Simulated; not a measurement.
BH4SOCl: several calculations on one system

## 1. Relaxation

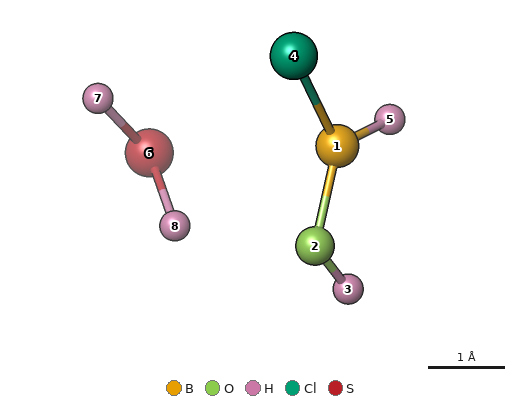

This is the input geometry for a relaxation of BH4SOCl. A ball-and-stick model, seen at a tilt.

The run was meant to prepare an end point of a later path (reaction) calculation, from a guessed geometry; whether the relaxed structure still is that end point isn't judged here.

Theory: RKS BLYP/6-31G*.

The input:
```yaml
crystal:
  periodic: [false, false, false]
  atoms:
    - { symbol: B, position_ang: [-0.029591, -0.235546, 0.109182] }
    - { symbol: O, position_ang: [-0.168707, -0.620208, 1.436931] }
    - { symbol: H, position_ang: [-1.106499, -0.531368, 1.709964] }
    - { symbol: Cl, position_ang: [1.577238, -0.476103, -0.628651] }
    - { symbol: H, position_ang: [-0.941323, 0.134983, -0.56914] }
    - { symbol: S, position_ang: [0.414608, 2.603977, 1.26842] }
    - { symbol: H, position_ang: [1.741945, 2.495219, 0.986728] }
    - { symbol: H, position_ang: [0.417829, 1.436846, 2.012466] }
basis:
  gaussian: { orbitals: "6-31G*" }
hamiltonian:
  xc: blyp
relax:
  f_tol: 0.03
  max_steps: 50
output:
  orbitals: {}
```

Command:
```bash
dft run input.yaml --threads 1 --pin off --max-ram 2048MiB --backend cpu --events-out ev --progress --plain --runs-dir out
```

Where does the relaxation end?

After 25 accepted moves (30 points after the start) the energy has fallen by 4.53 kcal/mol. Largest force component: 0.66 eV/Å at the start, 0.027 eV/Å at the end. The line search rejected the trial steps at points 10, 17, 20, 21, 28 of the run, counted from 0. The forces were under the threshold at step 18 (counted from 0), but the run went on from there. The largest move after the best rigid fit is that of H5, 1.70 Å. By element the largest moves are H 1.70 Å, S 1.48 Å, O 0.82 Å, B 0.71 Å, Cl 0.61 Å. Near-neighbour distances that change, for instance: B1–O2 1.389 → 1.364 Å, S6–H8 1.384 → 1.364 Å, B1–Cl4 1.784 → 1.778 Å. The run took 74 s on 1 thread of Arm Neoverse V2 (shared host), peak memory 0.15 GiB.

Step by step:

```tsv
step	E − E(0), kcal/mol	largest force component, eV/Å	note
0	0.00	0.6594	
1	-2.21	0.5359	
2	-2.81	0.4121	
3	-3.09	0.2809	
4	-3.48	0.1399	
5	-3.52	0.1767	
6	-3.63	0.2177	
7	-3.71	0.2862	
8	-3.80	0.1483	
9	-3.82	0.2400	
10	-3.77	0.5653	rejected
11	-3.91	0.0776	
12	-3.96	0.0623	
13	-4.02	0.3078	
14	-4.09	0.2798	
15	-4.20	0.0485	
16	-4.25	0.1608	
17	-3.75	0.5952	rejected
18	-4.33	0.0268	
19	-4.37	0.1067	
21	-4.31	0.2557	rejected
22	-4.40	0.0376	
23	-4.43	0.0533	
24	-4.45	0.1309	
25	-4.47	0.0744	
26	-4.49	0.0136	
27	-4.50	0.0976	
28	-4.43	0.2239	rejected
29	-4.52	0.0203	
30	-4.53	0.0274
```

The structure at the end:

```xyz
8

B    -0.2239   -0.8631   -0.1614
O    -0.3511   -0.0201    0.9031
H    -1.2578   -0.0492    1.2745
Cl    1.3556   -0.9311   -0.9741
H    -1.1199   -1.5506   -0.5621
S     1.0964    2.9527    2.5362
H     1.5884    3.5007    1.3895
H     0.8177    1.7684    1.9202
```

After the run, drawn alike:

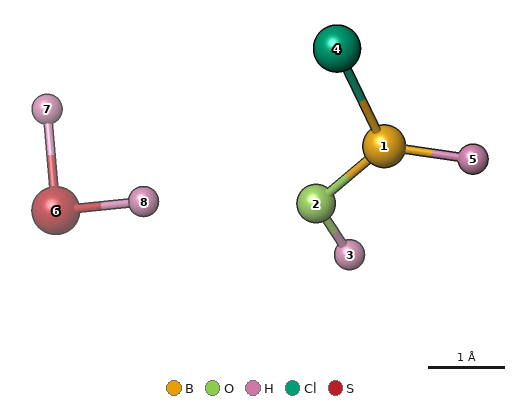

Limits of the set-up: the start holds two separate molecules, 2.2 Å apart at their closest, whose relative position is a soft coordinate and is computed without a dispersion correction.

## 2. Relaxation

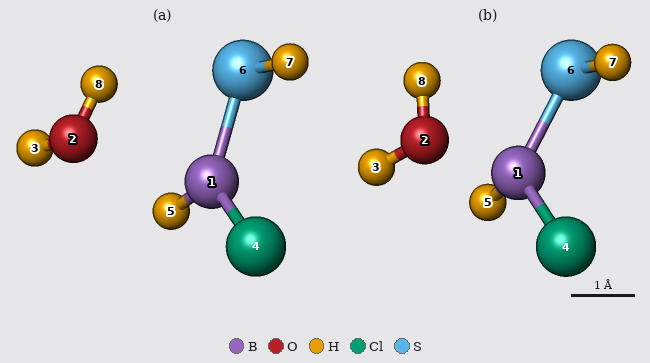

The structure of BH₄SOCl before (left) and after (right) a relaxation, at one scale.

The picture is a ball-and-stick view, seen at a tilt.

The run was meant to prepare an end point of a later path (reaction) calculation, from a guessed geometry; whether the relaxed structure still is that end point isn't judged here.

Level of theory: RKS BLYP/6-31G*.

Input file:
```yaml
crystal:
  periodic: [false, false, false]
  atoms:
    - { symbol: B, position_ang: [0.245656, 0.600773, -0.203445] }
    - { symbol: O, position_ang: [-0.125942, -0.415738, 2.167308] }
    - { symbol: H, position_ang: [-1.097091, -0.550461, 2.122194] }
    - { symbol: Cl, position_ang: [1.65196, -0.337645, -0.736708] }
    - { symbol: H, position_ang: [-0.85572, 0.245542, -0.491184] }
    - { symbol: S, position_ang: [0.387409, 2.329822, 0.496516] }
    - { symbol: H, position_ang: [1.745037, 2.377087, 0.616634] }
    - { symbol: H, position_ang: [-0.045808, 0.558421, 2.354584] }
basis:
  gaussian: { orbitals: "6-31G*" }
hamiltonian:
  xc: blyp
relax:
  f_tol: 0.03
  max_steps: 50
output:
  orbitals: {}
```

Launched with:
```bash
dft run input.yaml --threads 1 --pin off --max-ram 2048MiB --backend cpu --events-out ev --progress --plain --runs-dir out
```

### What changed between the two?

Over 13 accepted moves (15 points after the start) the energy falls by 2.09 kcal/mol. Largest force component: 0.52 eV/Å at the start, 0.013 eV/Å at the end. The line search rejected the trial steps at points 1, 12 of the run, counted from 0. The atom that moves furthest after the best rigid fit is O2 (0.45 Å). By element the largest moves are O 0.45 Å, H 0.44 Å, B 0.35 Å, Cl 0.24 Å, S 0.06 Å. Some distances before and after: B1–O2 2.606 → 1.831 Å, B1–Cl4 1.773 → 1.823 Å, B1–S6 1.871 → 1.889 Å, B1–H5 1.192 → 1.200 Å. Among the angles between lasting bonds that change: Cl4–B1–H5 120.2° → 115.9°, H3–O2–H8 102.9° → 106.5°, H5–B1–S6 115.8° → 112.3°.

Limits of the set-up: the start holds two separate molecules, 2.6 Å apart at their closest, whose relative position is a soft coordinate and is computed without a dispersion correction.

## 3. Path

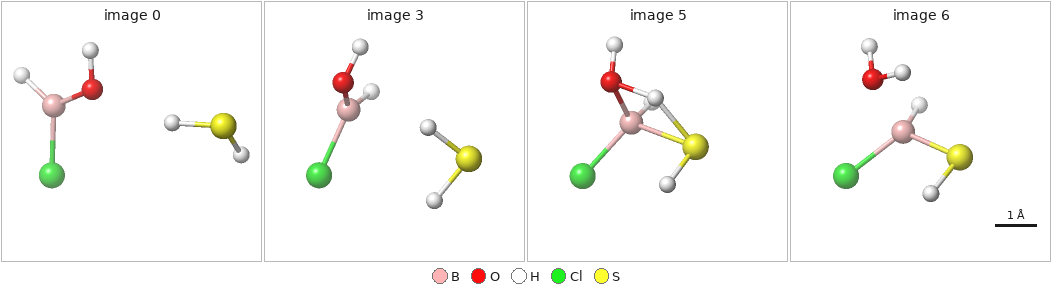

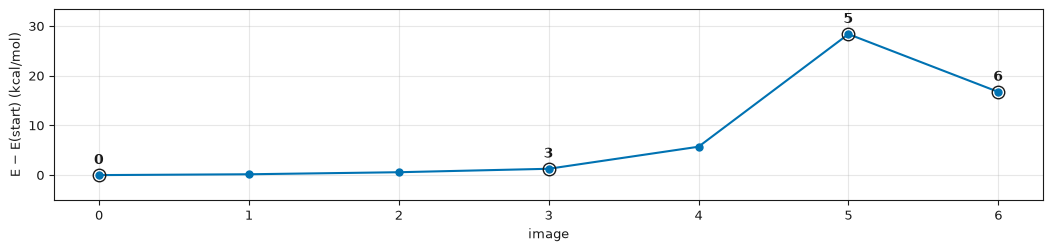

A search for the minimum-energy path of BH4SOCl, made up at the start of BH$_{2}$OCl and H2S by the nudged elastic band. Images are numbered from 0 (start) to 6 (end). A ball-and-stick model, seen at a tilt.

Computed with RKS BLYP/6-31G*. Run with 5 movable images; climbing image; force threshold 0.05 eV/Å; iteration limit 60; starting path through a guess of the saddle point.

> Read off the barrier and say what moves.

The highest point, image 5, lies 28.4 kcal/mol above the start and 11.6 kcal/mol above the end; the end is at +16.8 kcal/mol relative to the start. Breaking: B–O (1.36 → 1.83 Å), H–S (1.36 → 2.60 Å). Forming: B–S (4.86 → 1.89 Å), H–O (2.37 → 0.99 Å). The band converged in 27 iterations. The largest component of the band force went from 43 to 0.02 eV/Å. The climbing image converged on the top of the path. Its vibrational analysis gives one imaginary mode (1091i cm⁻¹), as a transition state must have.

Limits of the set-up: the start holds two separate molecules, 2.4 Å apart at their closest, whose relative position is a soft coordinate and is computed without a dispersion correction.

The run took 4.6 min on 1 thread of Arm Neoverse V2, on a shared host, peak memory 0.12 GiB.
